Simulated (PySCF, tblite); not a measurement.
# C7H11FGe: geometry, infrared bands and NMR shifts

Aim: predict the infrared bands and NMR shifts of C7H11FGe (`FC[C@@H]1C[C@H]2C=[C]([GeH3])[C@@H]12`).

Computed with tblite 0.8.0 and PySCF 2.14.0, with density-fitted response routines of our own, on a single molecule in the gas phase. Atoms count from 0, in the outputs and in this text.

### Step 1. Starting geometry

20 atoms, charge 0, multiplicity 1; geometry from: force field or distance geometry start.

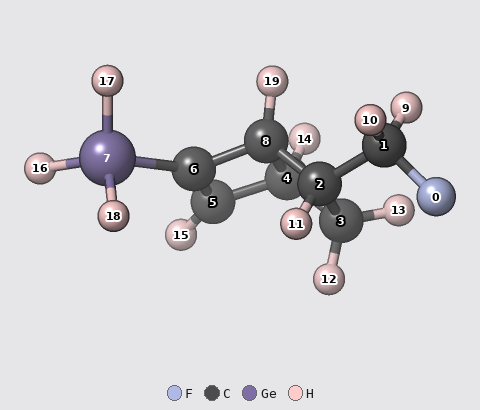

The starting geometry (fluorine light blue, carbon dark grey, germanium purple, hydrogen pink), atoms numbered.

### Step 2. Optimising the geometry with GFN2-xTB

Job settings and geometry (Å):

```
{"job": {"kind": "relax", "xc": "GFN2-xTB", "basis": "xTB"}, "charge": 0, "multiplicity": 1}
F     -3.244200     0.986600    -0.566300
C     -2.157300     1.219400     0.252500
C     -1.005800     0.383500    -0.292100
C     -1.399900    -1.058900    -0.298400
C     -0.256200    -1.349200     0.592200
C      1.060700    -1.533700     0.012400
C      1.410000    -0.256800     0.024100
Ge     2.955800     0.815800    -0.475400
C      0.123200     0.088200     0.605600
H     -2.434500     0.852100     1.259000
H     -1.915800     2.301400     0.215300
H     -0.708800     0.696500    -1.320800
H     -1.296300    -1.580700    -1.278300
H     -2.418800    -1.230600     0.136200
H     -0.444100    -1.701500     1.610700
H      1.627100    -2.418300    -0.314300
H      4.236900    -0.055600    -0.431900
H      3.083800     1.939700     0.565200
H      2.642900     1.321500    -1.900700
H      0.136200     0.591400     1.601900
```

Launch:

```bash
$ OMP_NUM_THREADS=1 python probes_run.py task.json out
```

This one command runs all jobs of the session in turn.

Standard output:

```text
step      E/eV     max force
  0    -738.69757    4.121
  1    -739.09797    1.732
  2    -739.21213    1.020
  3    -739.32475    0.757
  4    -739.39864    0.654
  5    -739.44060    0.538
  6    -739.47612    0.302
  7    -739.49711    0.296
  8    -739.51071    0.261
  9    -739.51969    0.187
 10    -739.52574    0.161
 11    -739.52947    0.139
 12    -739.53203    0.105
 13    -739.53411    0.102
 14    -739.53588    0.114
 15    -739.53734    0.110
 16    -739.53852    0.080
 17    -739.53958    0.070
 18    -739.54071    0.091
 19    -739.54200    0.110
 20    -739.54336    0.096
 21    -739.54450    0.076
 22    -739.54526    0.054
 23    -739.54574    0.055
 24    -739.54611    0.055
 25    -739.54653    0.055
 26    -739.54703    0.055
 27    -739.54761    0.061
 28    -739.54822    0.061
 29    -739.54885    0.054
 30    -739.54947    0.071
 31    -739.55009    0.071
 32    -739.55070    0.055
 33    -739.55133    0.061
 34    -739.55204    0.073
 35    -739.55281    0.066
 36    -739.55353    0.053
 37    -739.55416    0.055
 38    -739.55480    0.067
 39    -739.55559    0.091
 40    -739.55650    0.095
 41    -739.55737    0.078
 42    -739.55810    0.069
 43    -739.55872    0.065
 44    -739.55935    0.055
 45    -739.55998    0.049
 46    -739.56049    0.052
 47    -739.56085    0.038
 48    -739.56108    0.039
 49    -739.56131    0.044
 50    -739.56152    0.039
 51    -739.56181    0.029
 52    -739.56192    0.025
 53    -739.56212    0.028
 54    -739.56229    0.028
 55    -739.56253    0.039
 56    -739.56276    0.038
 57    -739.56294    0.029
 58    -739.56306    0.021
 59    -739.56314    0.018
 60    -739.56320    0.016
 61    -739.56324    0.014
 62    -739.56328    0.015
 63    -739.56331    0.013
 64    -739.56333    0.010
 65    -739.56336    0.011
 66    -739.56338    0.019
 67    -739.56343    0.026
 68    -739.56350    0.031
 69    -739.56361    0.034
 70    -739.56376    0.031
 71    -739.56394    0.035
 72    -739.56417    0.037
 73    -739.56445    0.049
 74    -739.56476    0.049
 75    -739.56506    0.037
 76    -739.56532    0.038
 77    -739.56558    0.036
 78    -739.56590    0.045
 79    -739.56626    0.040
 80    -739.56655    0.032
 81    -739.56667    0.040
 82    -739.56683    0.036
 83    -739.56697    0.024
 84    -739.56726    0.020
 85    -739.56747    0.027
 86    -739.56761    0.027
 87    -739.56769    0.024
 88    -739.56780    0.018
 89    -739.56790    0.021
 90    -739.56799    0.023
 91    -739.56806    0.018
 92    -739.56811    0.019
 93    -739.56816    0.015
 94    -739.56821    0.014
 95    -739.56826    0.013
 96    -739.56830    0.014
 97    -739.56834    0.017
 98    -739.56839    0.020
 99    -739.56847    0.023
100    -739.56856    0.021
101    -739.56864    0.019
102    -739.56870    0.018
103    -739.56874    0.016
104    -739.56879    0.020
105    -739.56884    0.018
106    -739.56888    0.018
107    -739.56892    0.018
108    -739.56897    0.013
109    -739.56902    0.016
110    -739.56905    0.014
111    -739.56907    0.012
112    -739.56909    0.012
113    -739.56911    0.010
```

Along the way: (not every step is listed)

| step | energy from step 0 (eV) | largest force (eV/Å) |
| --- | --- | --- |
| 0 | 0.0000 | 4.1208 |
| 1 | -0.4004 | 1.7317 |
| 2 | -0.5146 | 1.0201 |
| 3 | -0.6272 | 0.7570 |
| 4 | -0.7011 | 0.6540 |
| 5 | -0.7430 | 0.5381 |
| 6 | -0.7785 | 0.3024 |
| 7 | -0.7995 | 0.2957 |
| 8 | -0.8131 | 0.2610 |
| 18 | -0.8431 | 0.0908 |
| 28 | -0.8506 | 0.0613 |
| 38 | -0.8572 | 0.0666 |
| 48 | -0.8635 | 0.0390 |
| 58 | -0.8655 | 0.0210 |
| 68 | -0.8659 | 0.0307 |
| 78 | -0.8683 | 0.0450 |
| 88 | -0.8702 | 0.0176 |
| 98 | -0.8708 | 0.0197 |
| 108 | -0.8714 | 0.0134 |
| 109 | -0.8714 | 0.0161 |
| 110 | -0.8715 | 0.0136 |
| 111 | -0.8715 | 0.0117 |
| 112 | -0.8715 | 0.0122 |
| 113 | -0.8715 | 0.0096 |

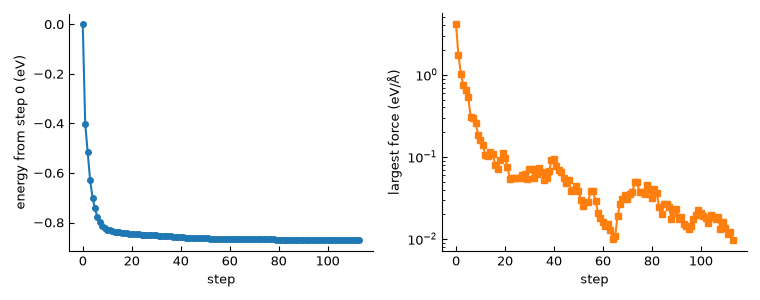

Energy and force, step by step.

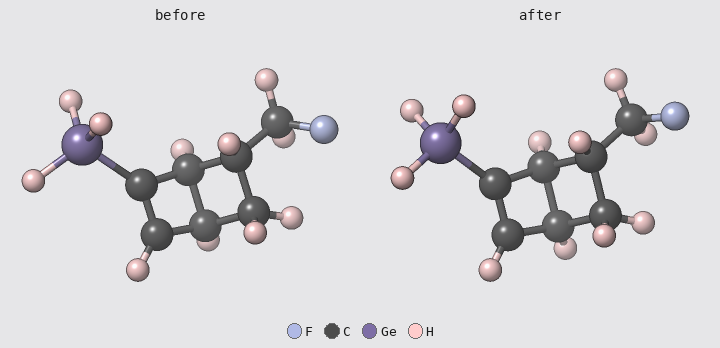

Before and after, at one scale.

Close pairs (by a distance rule), those that changed most:

| bond | before (Å) | after (Å) | change (Å) |
| --- | --- | --- | --- |
| C2–C8 | 1.472 | 1.546 | +0.074 |
| C3–C4 | 1.478 | 1.546 | +0.068 |
| C4–C8 | 1.487 | 1.548 | +0.062 |
| Ge7–H16 | 1.550 | 1.490 | -0.060 |
| C6–C8 | 1.454 | 1.511 | +0.057 |
| Ge7–H18 | 1.544 | 1.494 | -0.050 |
| C4–C5 | 1.451 | 1.497 | +0.047 |
| C2–C3 | 1.495 | 1.539 | +0.044 |

The next job starts from the end point, and lists it.

### Step 3. Vibrational analysis with GFN2-xTB

Job settings and geometry (Å):

```
{"job": {"kind": "ir", "xc": "GFN2-xTB", "basis": "xTB"}, "charge": 0, "multiplicity": 1}
F     -3.138919     1.297337    -0.805578
C     -2.142567     1.246012     0.140843
C     -1.013486     0.344286    -0.320189
C     -1.330339    -1.161539    -0.301826
C     -0.240165    -1.390030     0.770169
C      1.127919    -1.568218     0.188035
C      1.409889    -0.258222     0.163671
Ge     2.856303     0.822623    -0.518028
C      0.074255     0.126118     0.756418
H     -2.603440     0.874089     1.062360
H     -1.793669     2.275015     0.285545
H     -0.624081     0.714307    -1.271716
H     -1.161537    -1.683454    -1.240732
H     -2.333744    -1.384122     0.053422
H     -0.519011    -1.949512     1.658350
H      1.652721    -2.446703    -0.144762
H      3.938727    -0.030533    -1.084106
H      3.430450     1.681866     0.561046
H      2.360561     1.736790    -1.590706
H      0.044987     0.764568     1.634747
```

Standard output:

```text
mode    cm-1     km/mol
  1      49.6      2.09
  2      72.0      0.14
  3      95.6      0.21
  4     104.1      3.79
  5     147.9      2.99
  6     220.3      1.32
  7     318.0      7.91
  8     341.1      1.00
  9     384.3     12.96
 10     401.6     11.78
 11     476.4     14.71
 12     517.0     85.20
 13     579.6     95.39
 14     753.7     78.99
 15     773.3    397.59
 16     799.1     10.90
 17     846.5     94.59
 18     850.7      5.61
 19     863.1    117.24
 20     900.6      4.82
 21     904.4      2.67
 22     931.3      1.01
 23     958.8      4.23
 24    1023.0      5.72
 25    1025.0      2.39
 26    1029.7     79.07
 27    1051.5      3.77
 28    1092.9      1.04
 29    1115.5      3.58
 30    1128.8      4.73
 31    1133.3      1.74
 32    1165.9      2.17
 33    1174.8      0.89
 34    1192.0      5.46
 35    1211.3      1.12
 36    1230.2      5.40
 37    1245.4      0.53
 38    1266.1      1.48
 39    1303.4      3.90
 40    1337.9      9.40
 41    1447.6      0.40
 42    1468.7      1.38
 43    1618.1      9.81
 44    2003.7    167.89
 45    2072.9    426.85
 46    2100.4    438.03
 47    2931.3     25.60
 48    2940.7     15.98
 49    2957.7     45.22
 50    2995.4     40.03
 51    3003.5     48.92
 52    3018.0     56.40
 53    3023.6     32.89
 54    3101.1     45.43
```

Which atoms move in the most intense modes:

| cm⁻¹ | km/mol | atoms |
| --- | --- | --- |
| 517 | 85.2 | H16 36 %, H17 31 % |
| 580 | 95.4 | C6 40 %, H18 17 %, H17 11 % |
| 773 | 397.6 | H16 29 %, H18 27 %, H17 27 % |
| 846 | 94.6 | H16 48 %, H18 21 %, H17 20 % |
| 863 | 117.2 | H17 46 %, H18 44 % |
| 2004 | 167.9 | H18 39 %, H17 38 %, H16 23 % |
| 2073 | 426.9 | H18 49 %, H17 49 % |
| 2100 | 438.0 | H16 76 %, H17 12 %, H18 11 % |

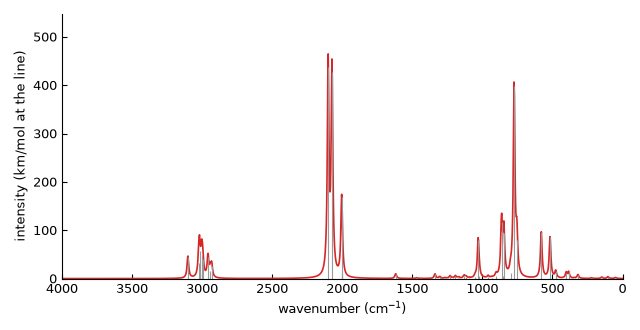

The infrared spectrum from these modes, unscaled. Lines are broadened to a width of 14 cm⁻¹ (Lorentzian).

### Step 4. NMR shieldings: PBE0/pcSseg-1

The job, as its differences from that of step 3:

```diff
@@ -1,2 +1,2 @@
-{"job": {"kind": "ir", "xc": "GFN2-xTB", "basis": "xTB"}, "charge": 0, "multiplicity": 1}
+{"job": {"kind": "nmr", "xc": "PBE0", "basis": "pcSseg-1"}, "charge": 0, "multiplicity": 1}
 F     -3.138919     1.297337    -0.805578
```

Level: GIAO PBE0/pcSseg-1 NMR shielding, non-relativistic, gas phase.

Standard output:

```text
coarse grid: 76168 points
cycle   1  E = -2449.0719351387  dE =  6.929e-01  |g| = 9.769e-01  |ddm| = 4.209e+00
cycle   2  E = -2449.0247780502  dE =  4.716e-02  |g| = 1.074e+00  |ddm| = 1.223e+00
cycle   3  E = -2449.1604475907  dE = -1.357e-01  |g| = 1.237e-01  |ddm| = 7.893e-01
cycle   4  E = -2449.1628213179  dE = -2.374e-03  |g| = 4.946e-02  |ddm| = 1.198e-01
cycle   5  E = -2449.1631681457  dE = -3.468e-04  |g| = 8.004e-03  |ddm| = 3.776e-02
cycle   6  E = -2449.1631766661  dE = -8.520e-06  |g| = 4.369e-03  |ddm| = 1.009e-02
cycle   7  E = -2449.1631811521  dE = -4.486e-06  |g| = 8.323e-04  |ddm| = 4.512e-03
final grid: 162192 points
cycle   8  E = -2449.1631006307  dE =  2.790e-07  |g| = 1.496e-03  |ddm| = 3.555e-03
cycle   9  E = -2449.1630992019  dE =  1.429e-06  |g| = 2.816e-03  |ddm| = 3.765e-03
cycle  10  E = -2449.1631011863  dE = -1.984e-06  |g| = 1.390e-04  |ddm| = 2.426e-03
cycle  11  E = -2449.1631011898  dE = -3.569e-09  |g| = 2.175e-05  |ddm| = 1.419e-04
cycle  12  E = -2449.1631011899  dE = -9.550e-11  |g| = 5.919e-06  |ddm| = 2.835e-05
converged SCF energy = -2449.1631011899

GIAO shielding tensors (ppm)
atom      isotropic    diamagn.    paramagn.     s11        s22        s33       span
  0 F      418.620     469.471     -50.851    389.254    407.981    458.625     69.370
  1 C       96.972     242.491    -145.519     59.803     82.906    148.208     88.405
  2 C      150.504     246.421     -95.918    129.989    158.265    163.257     33.267
  3 C      158.025     248.834     -90.810    143.650    161.744    168.681     25.032
  4 C      142.374     254.079    -111.704    129.759    140.456    156.907     27.148
  5 C       18.751     254.054    -235.303    -97.645      9.507    144.392    242.037
  6 C       29.775     258.666    -228.891    -76.681     15.425    150.582    227.263
  7 Ge    1614.485    2753.662   -1139.177   1541.807   1612.543   1689.106    147.299
  8 C      139.778     247.812    -108.035    117.589    145.616    156.128     38.539
  9 H       27.158      29.771      -2.614     22.961     28.822     29.690      6.729
 10 H       26.870      29.046      -2.176     22.528     28.322     29.759      7.232
 11 H       29.504      31.267      -1.763     25.424     29.767     33.323      7.899
 12 H       29.772      30.038      -0.267     26.151     27.501     35.663      9.511
 13 H       29.656      31.184      -1.528     26.046     28.245     34.677      8.631
 14 H       28.430      32.728      -4.298     24.879     27.158     33.253      8.375
 15 H       24.328      33.348      -9.020     22.669     24.243     26.073      3.404
 16 H       28.048      28.087      -0.040     21.435     23.009     39.699     18.264
 17 H       28.055      28.230      -0.174     21.342     23.056     39.768     18.426
 18 H       27.910      28.382      -0.473     20.996     23.883     38.850     17.854
 19 H       29.084      33.084      -4.000     25.914     29.058     32.280      6.366
```

Run time: 84 s. Hardware: 1 thread of Arm Neoverse N1, shared host; peak memory 1.1 GiB.

The references, computed at this level on geometries of the same kind, shield at (ppm): ¹H TMS 31.72, ¹³C TMS 186.9, ¹⁹F CFCl3 170.9, ⁷³Ge GeMe4 1331. Their shielding less the atom's gives the shift. The references are single molecules in the gas phase, so shifts against H2O, NH3, PH3, H3PO4 or CFCl3 are not on the usual liquid scales and can be off by tens of ppm. Atoms listed in one row are averaged.

| atoms | environment | σ (ppm) | δ (ppm) |
| --- | --- | --- | --- |
| C5 | alkene CH | 18.8 | 168.2 |
| C6 | fully substituted alkene carbon | 29.8 | 157.2 |
| C1 | sp3 CH2 bonded to F | 97.0 | 90.0 |
| C8 | allylic sp3 CH | 139.8 | 47.1 |
| C4 | allylic sp3 CH | 142.4 | 44.6 |
| C2 | sp3 CH in a ring | 150.5 | 36.4 |
| C3 | sp3 CH2 in a ring | 158.0 | 28.9 |
| H15 | hydrogen on an alkene CH | 24.33 | 7.39 |
| H10 | hydrogen on an sp3 CH2 bonded to F | 26.87 | 4.85 |
| H9 | hydrogen on an sp3 CH2 bonded to F | 27.16 | 4.56 |
| H16, H17, H18 | hydrogen on a germanium bonded to C | 28.00 | 3.71 |
| H14 | hydrogen on an allylic sp3 CH | 28.43 | 3.29 |
| H19 | hydrogen on an allylic sp3 CH | 29.08 | 2.63 |
| H11 | hydrogen on an sp3 CH in a ring | 29.50 | 2.21 |
| H13 | hydrogen on an sp3 CH2 in a ring | 29.66 | 2.06 |
| H12 | hydrogen on an sp3 CH2 in a ring | 29.77 | 1.95 |
| F0 | fluorine on an sp3 carbon | 418.6 | -247.7 |
| Ge7 | germanium bonded to C, 3 H | 1614 | -284 |

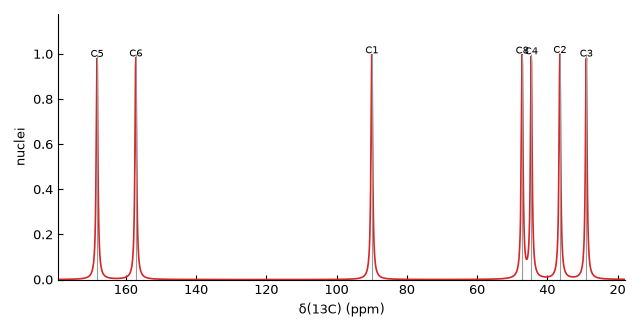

¹³C lines at the computed shifts, without couplings. Lines are broadened to a width of 0.56 ppm (Lorentzian).

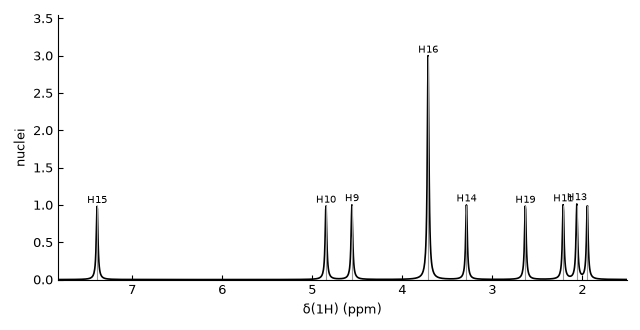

¹H lines at the computed shifts, without couplings. Lines are broadened to a width of 0.02 ppm (Lorentzian).

Charges from the same density, by scheme (e):

| atoms | Mulliken | IAO | Hirshfeld | ESP fit |
| --- | --- | --- | --- | --- |
| F0 | -0.34 | -0.33 | -0.13 | -0.23 |
| C1 | 0.27 | 0.05 | 0.02 | -0.08 |
| C2 | -0.31 | -0.13 | -0.04 | 0.32 |
| C3 | -0.05 | -0.27 | -0.07 | -0.52 |
| C4 | -0.21 | -0.12 | -0.03 | 0.31 |
| C5 | -0.04 | -0.14 | -0.04 | -0.39 |
| C6 | -0.32 | -0.25 | -0.09 | 0.01 |
| Ge7 | 0.38 | 0.47 | 0.30 | 0.25 |
| C8 | -0.17 | -0.12 | -0.03 | -0.33 |

ESP fit charges:

F0 -0.23; C1 -0.08; C2 0.32; C3 -0.52; C4 0.31; C5 -0.39; C6 0.01; Ge7 0.25; C8 -0.33; H9 0.10; H10 0.09; H11 0.02; H12 0.16; H13 0.15; H14 0.01; H15 0.19; H16 -0.06; H17 -0.07; H18 -0.07; H19 0.11

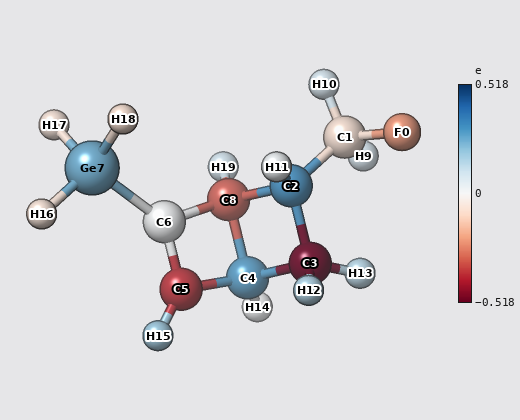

ESP fit charges, as colours on the atoms.

Mayer bond orders: F0–C1 0.89, C1–C2 1.02, C2–C3 1.00, C3–C4 0.99, C4–C5 1.02, C5–C6 1.76, C6–Ge7 0.85, C6–C8 1.00, C8–C2 0.92, C8–C4 0.96.

Ring of atoms C2, C3, C4, C8: NICS(0) -2.1, NICS(1) -0.8, NICS(1)zz 0.4 ppm (means of both faces).

Ring of atoms C4, C5, C6, C8: NICS(0) 3.3, NICS(1) -1.8, NICS(1)zz 1.1 ppm (means of both faces).

### Step 5. Summary of results

```
                                                              quantity                                                     value
                             strongest single infrared mode (GFN2-xTB)                                     2100 cm⁻¹, 438 km/mol
                                          zero-point energy (GFN2-xTB)                                             95.3 kcal/mol
                                ¹³C shifts against TMS (PBE0/pcSseg-1)            168.2, 157.2, 90.0, 47.1, 44.6, 36.4, 28.9 ppm
¹H shifts against TMS (PBE0/pcSseg-1, means over atoms taken as alike)  7.39, 4.85, 4.56, 3.71, 3.29, 2.63, 2.21, 2.06, 1.95 ppm
                              ¹⁹F shifts against CFCl3 (PBE0/pcSseg-1)                                                -247.7 ppm
                             ⁷³Ge shifts against GeMe4 (PBE0/pcSseg-1)                                                  -284 ppm
```

In words: Over 113 steps the energy fell by 0.872 eV; of the close pairs, C2–C8 changed most, 1.472 to 1.546 Å. No mode is imaginary among the 54: a minimum at this level. The strongest single mode, at 2100 cm⁻¹, moves mainly H16. Unscaled tight-binding wavenumbers are off by several per cent, some by more. Its intensities can rank the bands wrongly. The most deshielded hydrogen is H15 (hydrogen on an alkene CH), at 7.39 ppm: attached to an sp2 carbon and in the plane of the double bond. At PBE0/pcSseg-1: The largest span, 242 ppm, is at C5, where the paramagnetic term is -235 ppm. Spin-orbit coupling is left out, which matters for shieldings and couplings at and beside the heavy atoms.
